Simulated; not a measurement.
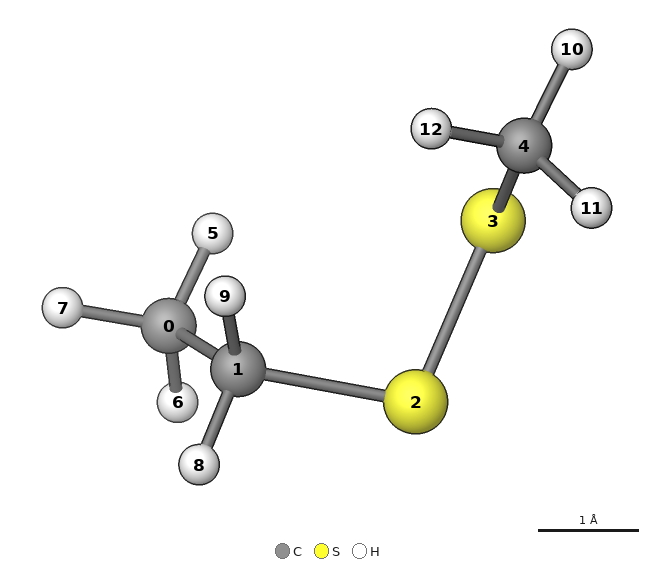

The structure as it stands in the input. Atoms are numbered from 0, in the order of the input.

The calculation was set up as follows.

```yaml
crystal:
  periodic: [false, false, false]
  atoms:
    - {symbol: C, position_ang: [-0.754594, -1.111441, 1.596002]}
    - {symbol: C, position_ang: [0.476642, -1.029366, 0.722395]}
    - {symbol: S, position_ang: [0.129786, -1.112799, -1.058185]}
    - {symbol: S, position_ang: [-0.933374, 0.575016, -1.424834]}
    - {symbol: C, position_ang: [0.347962, 1.810979, -1.723298]}
    - {symbol: H, position_ang: [-1.434302, -0.285249, 1.378002]}
    - {symbol: H, position_ang: [-1.291199, -2.047084, 1.428461]}
    - {symbol: H, position_ang: [-0.479014, -1.054041, 2.652700]}
    - {symbol: H, position_ang: [1.143707, -1.881668, 0.888581]}
    - {symbol: H, position_ang: [1.055165, -0.124664, 0.922008]}
    - {symbol: H, position_ang: [-0.173118, 2.734683, -1.985893]}
    - {symbol: H, position_ang: [0.986199, 1.506890, -2.551907]}
    - {symbol: H, position_ang: [0.946539, 1.983944, -0.829232]}
basis:
  gaussian: {orbitals: "6-31G*"}
hamiltonian: {xc: {name: PBE}}
md: {timestep: 1 fs, n_steps: 30, ensemble: nvt_langevin, temperature: 300, initial_velocities: maxwell_boltzmann, friction: 0.01, seed: 544}
```

It was started with:

```sh
dft run in.yaml --threads 4 --pin off --events-out ev --progress --plain --max-ram 10444MiB
```

What the program printed (its end):

```
mean field -24897.28624476 eV, -914.9583935081 hartree, gradient 2.5e-5 eV, S^2 0.000000; 1 other end points of the search recorded, 0 dependent functions left out
the calculation of the forces begins
reference -24897.28627335 eV, -914.9583945589 hartree; 29, 29 occupied and 70, 70 virtual orbitals, 1281 factors
md step    30: t =    30.00 fs  T =   127.3 K  F+E_penalty+E_count = -24897.28624476 eV  E_kin = 0.213886 eV  (29 SCF iters)
Total energy: -24897.28627335 eV, -914.9583945589 hartree
Atom 0 at    -0.803004    -1.060243     1.703962 Å, force     0.905593    -0.227210     0.978164 eV/Å
Atom 1 at     0.444158    -1.005084     0.871062 Å, force     1.516675    -0.238644    -0.981191 eV/Å
Atom 2 at     0.128743    -1.203747    -0.990948 Å, force    -0.022900     0.791479     0.311326 eV/Å
Atom 3 at    -0.956907     0.548234    -1.501704 Å, force     0.120962    -0.326890    -0.164589 eV/Å
Atom 4 at     0.255856     1.920938    -1.960661 Å, force    -2.133483    -0.070584     0.451796 eV/Å
Atom 5 at    -1.340947    -0.123943     1.579863 Å, force    -0.670308     0.114522    -0.186476 eV/Å
Atom 6 at    -1.386438    -1.962118     1.539523 Å, force    -0.507205    -0.164741    -0.305792 eV/Å
Atom 7 at    -0.473316    -1.100955     2.759582 Å, force    -0.121467     0.089014     0.136352 eV/Å
Atom 8 at     1.249546    -1.813571     1.063619 Å, force    -1.185709     0.852138    -0.074792 eV/Å
Atom 9 at     0.947016    -0.015383     1.012435 Å, force    -0.052099    -0.487820    -0.103671 eV/Å
Atom 10 at    -0.475794     2.746660    -2.274234 Å, force     0.947009    -0.677702     0.572504 eV/Å
Atom 11 at     0.827746     1.639639    -2.833904 Å, force     0.706791    -0.135498    -0.174815 eV/Å
Atom 12 at     0.767939     2.125948    -1.012523 Å, force     0.496140     0.481936    -0.458815 eV/Å
Dipole moment:     0.274104     0.291639     0.303617 e Å
```

Self-consistency was reached.

Run time: the calculation behind this (13 atoms in its input) took 17 s on 4 threads of Intel Xeon 6975P-C. The host was shared with other jobs. The program was a development build.
